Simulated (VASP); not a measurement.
# MoS2: structure and properties in VASP, part 2 of 7

What structure and properties does r2SCAN give MoS2, and how near are they to the measured ones? Left out of this account: 1 further run (core levels: core levels are not valid at this level). The start is a cell from a database of measured crystal structures.

VASP 6.6.1, plane waves and PAW; the level of theory is named at each step.

So far, gap on the k-mesh (eV): step 2 (full relaxation (r2SCAN)) 1.28. The relaxed cell has a = 3.182, c = 12.792 Å (conventional setting).

The database entry behind the starting cell differs from later determinations by our own check (about 0.3 % long), so it need not match the best structure at ambient conditions.

## (3) Second relaxation

Level of this step: r2SCAN; plane waves and PAW (Mo_sv, S) (VASP).

The basis stayed that of the start cell while the cell moved. A rerun from the cell reached resets it; the error of the finite cutoff stays.

The input, INCAR:

```
SYSTEM = MoS2
PREC = Accurate
ENCUT = 400
EDIFF = 1E-06
NELM = 100
ISMEAR = 0
SIGMA = 0.05
LREAL = .FALSE.
ALGO = Normal
METAGGA = R2SCAN
LASPH = .TRUE.
NBANDS = 32
LORBIT = 11
LWAVE = .FALSE.
LCHARG = .FALSE.
KPAR = 4
IBRION = 2
NSW = 60
ISIF = 3
EDIFFG = -0.01
```

The input, POSCAR:

```
MoS2
1.0
    3.1820585831      0.0000000000      0.0000000000
   -1.5910292916      2.7557435693      0.0000000000
    0.0000000000      0.0000000000     12.7919415260
Mo S
2 4
Direct
    0.3333333333      0.6666666667      0.2500000000
    0.6666666667      0.3333333333      0.7500000000
    0.3333333333      0.6666666667      0.6285634122
    0.6666666667      0.3333333333      0.1285634122
    0.3333333333      0.6666666667      0.8714365878
    0.6666666667      0.3333333333      0.3714365878
```

The input, KPOINTS:

```
Automatic mesh
0
Gamma
8 8 2
0 0 0
```

Potentials, in the order of the species: Mo_sv and S (PBE family, release 64).

Launch:

```sh
$ mpirun -np 4 vasp_std
```

The log of the run:

```text
[banner, memory and clock lines left out]
running    4 mpi-ranks, on    1 nodes
 distrk:  each k-point on    1 cores,    4 groups
 distr:  one band on    1 cores,    1 groups

 POSCAR found type information on POSCAR MoS
 POSCAR found :  2 types and       6 ions
 [... a notice as in an earlier step ...]

 LDA part: xc-table for (None), standard interpolation
 POSCAR, INCAR and KPOINTS ok, starting setup
 FFT: planning ... GRIDC
 FFT: planning ... GRID_SOFT
 FFT: planning ... GRID
 WAVECAR not read
 entering main loop
       N       E                     dE             d eps       ncg     rms          rms(c)
DAV:   1     0.327920172565E+03    0.32792E+03   -0.26729E+04  1456   0.128E+03
DAV:   2    -0.892785464251E+02   -0.41720E+03   -0.40570E+03  1608   0.358E+02
DAV:   3    -0.109009316360E+03   -0.19731E+02   -0.19576E+02  1640   0.712E+01
DAV:   4    -0.109418762059E+03   -0.40945E+00   -0.40829E+00  1584   0.103E+01
DAV:   5    -0.109429852089E+03   -0.11090E-01   -0.11084E-01  1648   0.155E+00    0.379E+01
DAV:   6    -0.904336372815E+02    0.18996E+02   -0.22526E+01  1496   0.320E+01    0.132E+01
DAV:   7    -0.901560556673E+02    0.27758E+00   -0.42674E+00  1392   0.118E+01    0.669E+00
DAV:   8    -0.900809688112E+02    0.75087E-01   -0.88329E-01  1608   0.552E+00    0.342E+00
DAV:   9    -0.900828051286E+02   -0.18363E-02   -0.81700E-02  1592   0.169E+00    0.795E-01
DAV:  10    -0.900798694936E+02    0.29356E-02   -0.29387E-02  1592   0.948E-01    0.441E-01
DAV:  11    -0.900799866817E+02   -0.11719E-03   -0.14119E-03  1552   0.205E-01    0.284E-01
DAV:  12    -0.900798191887E+02    0.16749E-03   -0.55857E-04  1632   0.135E-01    0.153E-01
DAV:  13    -0.900798474820E+02   -0.28293E-04   -0.38652E-04  1608   0.119E-01    0.374E-02
DAV:  14    -0.900798479216E+02   -0.43960E-06   -0.13636E-05  1752   0.240E-02    0.192E-02
DAV:  15    -0.900798475341E+02    0.38751E-06   -0.17225E-06  1056   0.760E-03
   1 F= -.90079848E+02 E0= -.90079848E+02  d E =-.900798E+02
 curvature:   0.00 expect dE= 0.000E+00 dE for cont linesearch  0.000E+00
 trial: gam= 0.00000 g(F)=  0.219E-04 g(S)=  0.342E-04 ort = 0.000E+00 (trialstep = 0.100E+01)
 search vector abs. value=  0.561E-04
 bond charge predicted
       N       E                     dE             d eps       ncg     rms          rms(c)
DAV:   1    -0.900801135996E+02   -0.26568E-03   -0.84324E-03  1368   0.681E-01    0.149E-01
DAV:   2    -0.900799181112E+02    0.19549E-03   -0.91309E-04  1480   0.211E-01    0.427E-02
DAV:   3    -0.900798854902E+02    0.32621E-04   -0.10413E-04  1704   0.507E-02    0.207E-02
DAV:   4    -0.900798808699E+02    0.46204E-05   -0.26379E-05  1568   0.338E-02    0.161E-02
DAV:   5    -0.900798777953E+02    0.30745E-05   -0.32494E-06  1216   0.110E-02    0.110E-02
DAV:   6    -0.900798758030E+02    0.19923E-05   -0.10283E-06   904   0.604E-03    0.249E-03
DAV:   7    -0.900798753323E+02    0.47073E-06   -0.39193E-07   856   0.495E-03
   2 F= -.90079875E+02 E0= -.90079875E+02  d E =-.277981E-04
 trial-energy change:   -0.000028  1 .order   -0.000028   -0.000056   -0.000000
 step:   1.0053(harm=  1.0053)  dis= 0.00052  next Energy=   -90.079876 (dE=-0.282E-04)
 reached required accuracy - stopping structural energy minimisation
```

Wall time 2.9 min (4 MPI ranks of AMD EPYC 7R43, shared host); peak memory 0.84 GiB; 12 min of CPU time.

OUTCAR, selected parts (step 3):

```text
  LATTYP: Found a hexagonal cell.
 ALAT       =     3.1820585831
 C/A-ratio  =     4.0200207482

 Found     20 irreducible k-points:

   dimension x,y,z NGX =    24 NGY =   24 NGZ =   84
   dimension x,y,z NGXF=    48 NGYF=   48 NGZF=  168

   ENCUT  =  400.0 eV  29.40 Ry    5.42 a.u.   5.19  5.19 20.86*2*pi/ulx,y,z

   NELECT =      52.0000    total number of electrons

 E-fermi :   7.0365

 k-point     1 :       0.0000    0.0000    0.0000
  band No.  band energies     occupation
    ...
     22       4.4591      2.00000
     23       4.4591      2.00000
     24       5.2309      2.00000
     25       5.7561      2.00000
     26       6.7130      2.00000
     27       9.0290      0.00000
     28       9.0290      0.00000
     29       9.0454      0.00000
     30       9.0454      0.00000
     31       9.2418      0.00000
    ...

 k-point     2 :       0.1250   -0.0000    0.0000
  band No.  band energies     occupation
    ...
     22       4.1111      2.00000
     23       4.6564      2.00000
     24       5.4921      2.00000
     25       5.7241      2.00000
     26       6.3184      2.00000
     27       8.7145      0.00000
     28       8.8410      0.00000
     29       8.9645      0.00000
     30       8.9775      0.00000
     31       9.0150      0.00000
    ...

  Total       -0.0184440     -0.0184440      0.0160550      0.0000000      0.0000000      0.0000000
  in kB       -0.2632481     -0.2632481      0.2291502      0.0000000      0.0000000      0.0000000
  external PRESSURE =      -0.0991153 kB  Pullay stress =       0.0000000 kB

  energy-cutoff  :      400.00
  volume of cell :      112.25
      direct lattice vectors                 reciprocal lattice vectors
     3.183238389 -0.000000000  0.000000000     0.314145495  0.181371986 -0.000000000
    -1.591619195  2.756765311 -0.000000000     0.000000000  0.362743972 -0.000000000
     0.000000000  0.000000000 12.791771512    -0.000000000 -0.000000000  0.078175255

 POSITION                                       TOTAL-FORCE (eV/Angst)
 -----------------------------------------------------------------------------------
     -0.00000      1.83784      3.19794         0.000000     -0.000000      0.000000
      1.59162      0.91892      9.59383        -0.000000      0.000000      0.000000
     -0.00000      1.83784      8.04095         0.000000     -0.000000      0.006901
      1.59162      0.91892      1.64507         0.000000     -0.000000      0.006901
     -0.00000      1.83784     11.14670         0.000000     -0.000000     -0.006901
      1.59162      0.91892      4.75082        -0.000000      0.000000     -0.006901
 -----------------------------------------------------------------------------------
    total drift:                               -0.000000      0.000000     -0.000000

  FREE ENERGIE OF THE ION-ELECTRON SYSTEM (eV)
  ---------------------------------------------------
  free  energy   TOTEN  =       -90.0798753323 eV

  energy  without entropy=      -90.0798753323  energy(sigma->0) =      -90.07987533

 total charge
# of ion       s       p       d       tot
------------------------------------------
    1        2.284   6.221   3.904  12.409
    2        2.284   6.221   3.904  12.409
    3        1.355   2.365   0.000   3.720
    4        1.355   2.365   0.000   3.720
    5        1.355   2.365   0.000   3.720
    6        1.355   2.365   0.000   3.720
--------------------------------------------------
tot          9.987  21.902   7.808  39.696

[... 4 parts as in an earlier step ...]

[... 7 further parts left out ...]
```

Little changed from the start: no atom moved by 0.005 Å and no cell edge by 0.1 %.

This step gave:

```
free energy (TOTEN)             : -90.0799 eV
Fermi energy                    : 7.037 eV
pressure                        : -0.009912 GPa
SCF cycles over all ionic steps : 22
gap on the k-mesh               : 1.279 eV
least direct gap on the k-mesh  : 2.036 eV
```

It ends with a largest force of 0.007 eV/Å and a pressure of -0.01 GPa. The volume moved by only 0.07 %, so the volume is settled.

## (4) Single point with fields (r2SCAN)

A single point on the relaxed cell gives a clean self-consistent state, with density, ELF and potential written out.

INCAR, as its differences from that of step 3:

```diff
@@ -14,7 +14,5 @@
 LWAVE = .FALSE.
-LCHARG = .FALSE.
-KPAR = 4
-IBRION = 2
-NSW = 60
-ISIF = 3
-EDIFFG = -0.01
+LCHARG = .TRUE.
+ISIF = 2
+LELF = .TRUE.
+LVHAR = .TRUE.
```

The input, POSCAR:

```
MoS2
1.0
    3.1832383892      0.0000000000      0.0000000000
   -1.5916191946      2.7567653113      0.0000000000
    0.0000000000      0.0000000000     12.7917715118
Mo S
2 4
Direct
    0.3333333333      0.6666666667      0.2500000000
    0.6666666667      0.3333333333      0.7500000000
    0.3333333333      0.6666666667      0.6286035896
    0.6666666667      0.3333333333      0.1286035896
    0.3333333333      0.6666666667      0.8713964104
    0.6666666667      0.3333333333      0.3713964104
```

KPOINTS is that of step 3.

Launch:

```sh
$ mpirun -np 4 vasp_std
```

The log of the run:

```text
[banner, memory and clock lines left out]
running    4 mpi-ranks, on    1 nodes
 distrk:  each k-point on    4 cores,    1 groups
 distr:  one band on    1 cores,    4 groups

 POSCAR found type information on POSCAR MoS
 POSCAR found :  2 types and       6 ions
 [... a notice as in an earlier step ...]

 LDA part: xc-table for (None), standard interpolation
 POSCAR, INCAR and KPOINTS ok, starting setup
 FFT: planning ... GRIDC
 FFT: planning ... GRID_SOFT
 FFT: planning ... GRID
 WAVECAR not read
 entering main loop
       N       E                     dE             d eps       ncg     rms          rms(c)
DAV:   1     0.334312608027E+03    0.33431E+03   -0.26636E+04  1440   0.128E+03
DAV:   2    -0.897511421311E+02   -0.42406E+03   -0.41446E+03  1656   0.360E+02
DAV:   3    -0.109053739236E+03   -0.19303E+02   -0.19175E+02  1648   0.703E+01
DAV:   4    -0.109423608080E+03   -0.36987E+00   -0.36903E+00  1592   0.971E+00
DAV:   5    -0.109433004460E+03   -0.93964E-02   -0.93924E-02  1608   0.146E+00    0.379E+01
DAV:   6    -0.904329363896E+02    0.19000E+02   -0.22526E+01  1480   0.320E+01    0.132E+01
DAV:   7    -0.901544086971E+02    0.27853E+00   -0.42095E+00  1384   0.118E+01    0.669E+00
DAV:   8    -0.900810318376E+02    0.73377E-01   -0.86749E-01  1592   0.550E+00    0.341E+00
DAV:   9    -0.900829838434E+02   -0.19520E-02   -0.82129E-02  1632   0.168E+00    0.794E-01
DAV:  10    -0.900800128433E+02    0.29710E-02   -0.28737E-02  1512   0.943E-01    0.453E-01
DAV:  11    -0.900801497393E+02   -0.13690E-03   -0.14941E-03  1592   0.209E-01    0.285E-01
DAV:  12    -0.900799829216E+02    0.16682E-03   -0.51557E-04  1624   0.129E-01    0.161E-01
DAV:  13    -0.900800078702E+02   -0.24949E-04   -0.42321E-04  1672   0.124E-01    0.421E-02
DAV:  14    -0.900800084785E+02   -0.60830E-06   -0.15418E-05  1736   0.251E-02    0.213E-02
DAV:  15    -0.900800081380E+02    0.34045E-06   -0.16957E-06  1088   0.742E-03
   1 F= -.90080008E+02 E0= -.90080008E+02  d E =-.117742E-22
```

It took 76 s on 4 MPI ranks; peak memory 0.49 GiB.

From OUTCAR (step 4):

```text
  LATTYP: Found a hexagonal cell.
 ALAT       =     3.1832383892
 C/A-ratio  =     4.0184773956

 Found     20 irreducible k-points:

   NELECT =      52.0000    total number of electrons

 E-fermi :   7.0461

 k-point     1 :       0.0000    0.0000    0.0000
  band No.  band energies     occupation
    ...
     22       4.4591      2.00000
     23       4.4591      2.00000
     24       5.2309      2.00000
     25       5.7561      2.00000
     26       6.7130      2.00000
     27       9.0290      0.00000
     28       9.0290      0.00000
     29       9.0453      0.00000
     30       9.0456      0.00000
     31       9.2418      0.00000
    ...

 k-point     2 :       0.1250    0.0000    0.0000
  band No.  band energies     occupation
    ...
     22       4.1110      2.00000
     23       4.6564      2.00000
     24       5.4920      2.00000
     25       5.7241      2.00000
     26       6.3183      2.00000
     27       8.7144      0.00000
     28       8.8410      0.00000
     29       8.9644      0.00000
     30       8.9774      0.00000
     31       9.0149      0.00000
    ...

  Total       -0.0189460     -0.0189460      0.0169009      0.0000000      0.0000000      0.0000000
  in kB       -0.2704134     -0.2704134      0.2412242      0.0000000      0.0000000      0.0000000
  external PRESSURE =      -0.0998675 kB  Pullay stress =       0.0000000 kB

  energy-cutoff  :      400.00
  volume of cell :      112.25
      direct lattice vectors                 reciprocal lattice vectors
     3.183238389  0.000000000  0.000000000     0.314145495  0.181371986  0.000000000
    -1.591619195  2.756765311  0.000000000     0.000000000  0.362743972  0.000000000
     0.000000000  0.000000000 12.791771512     0.000000000  0.000000000  0.078175255

 POSITION                                       TOTAL-FORCE (eV/Angst)
 -----------------------------------------------------------------------------------
     -0.00000      1.83784      3.19794        -0.000000     -0.000000      0.000000
      1.59162      0.91892      9.59383         0.000000      0.000000      0.000000
     -0.00000      1.83784      8.04095        -0.000000      0.000000      0.007304
      1.59162      0.91892      1.64507         0.000000     -0.000000      0.007304
     -0.00000      1.83784     11.14670        -0.000000     -0.000000     -0.007304
      1.59162      0.91892      4.75082        -0.000000     -0.000000     -0.007304
 -----------------------------------------------------------------------------------
    total drift:                               -0.000000      0.000000     -0.000000

  FREE ENERGIE OF THE ION-ELECTRON SYSTEM (eV)
  ---------------------------------------------------
  free  energy   TOTEN  =       -90.0800081380 eV

  energy  without entropy=      -90.0800081380  energy(sigma->0) =      -90.08000814

 total charge
# of ion       s       p       d       tot
------------------------------------------
    1        2.284   6.221   3.904  12.409
    2        2.284   6.221   3.904  12.409
    3        1.355   2.365   0.000   3.720
    4        1.355   2.365   0.000   3.720
    5        1.355   2.365   0.000   3.720
    6        1.355   2.365   0.000   3.720
--------------------------------------------------
tot          9.987  21.901   7.808  39.696

[... 7 parts as in an earlier step ...]

[... 5 further parts left out ...]
```

Numbers from this step:

- SCF cycles: 15
- free energy (TOTEN): -90.0800 eV
- Fermi energy: 7.046 eV
- pressure: -0.009987 GPa

Valence electrons inside each PAW sphere by angular momentum. Sphere charges, by row:

```
atom  s (e)  p (e)  d (e)  tot (e)
 Mo1  2.284  6.221  3.904    12.41
 Mo2  2.284  6.221  3.904    12.41
  S3  1.355  2.365      0     3.72
  S4  1.355  2.365      0     3.72
  S5  1.355  2.365      0     3.72
  S6  1.355  2.365      0     3.72
```

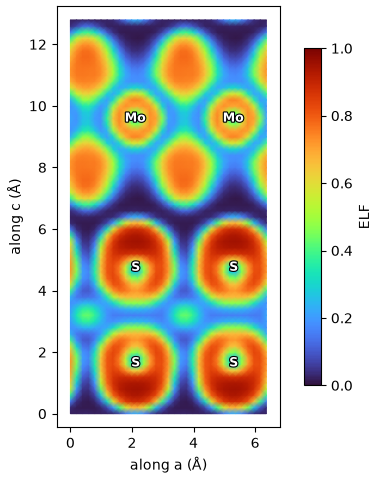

ELF in the ac plane at fractional y = 0.333, with atoms of Mo and S within 0.2 Å of it. It is the smooth field of the valence electrons, not physical close to the nuclei.

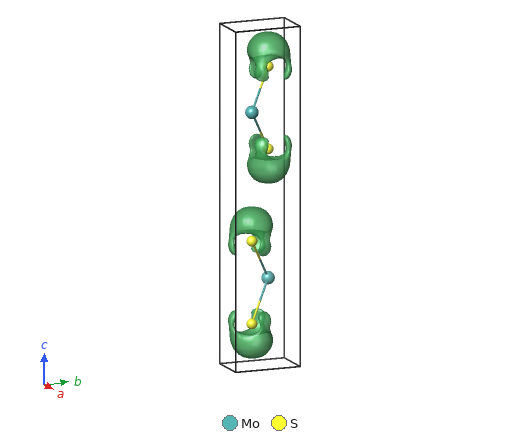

Surface of ELF = 0.85.

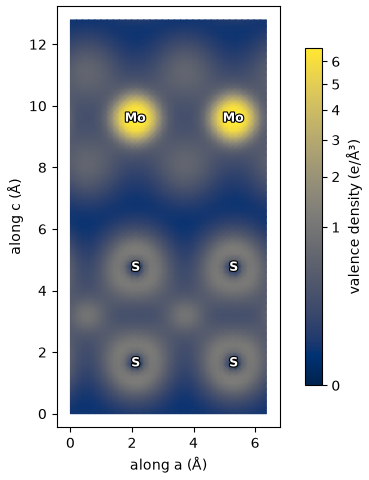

Valence density in the ac plane at fractional y = 0.333, with atoms of Mo and S within 0.2 Å of it. It is the smooth field of the valence electrons, not physical close to the nuclei. The colour scale is stretched toward low values.

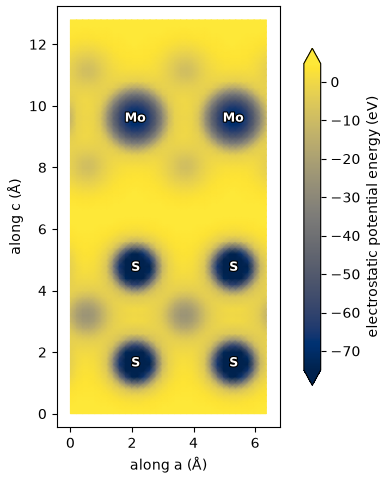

Electrostatic potential energy in the ac plane at fractional y = 0.333, with atoms of Mo and S within 0.2 Å of it. With pseudopotentials it is smooth inside the atoms' cores, unlike the true potential.

In this run the pressure is -0.01 GPa, small enough to go on.

(Part 2 of 7 ends here.)

[Lines on the potential files, build, host, timing and source positions are cut from VASP's logs without a mark.]

[Logs are printed without paths, hosts, clocks, repeated set-up lines and the standing remarks that a program may print on its own settings, such as how far it seeks lower states.]

[Hosts, paths, dates, database ids (printed as entryN), source tags and the programs' standing remarks are cut or masked in the printed files.]

[A measured line is paired with the nearest computed mode of its activity, which favours agreement.]

[In band tables of VASP the shares of atoms and orbitals are scaled to a sum of 1 inside the atoms' spheres.]
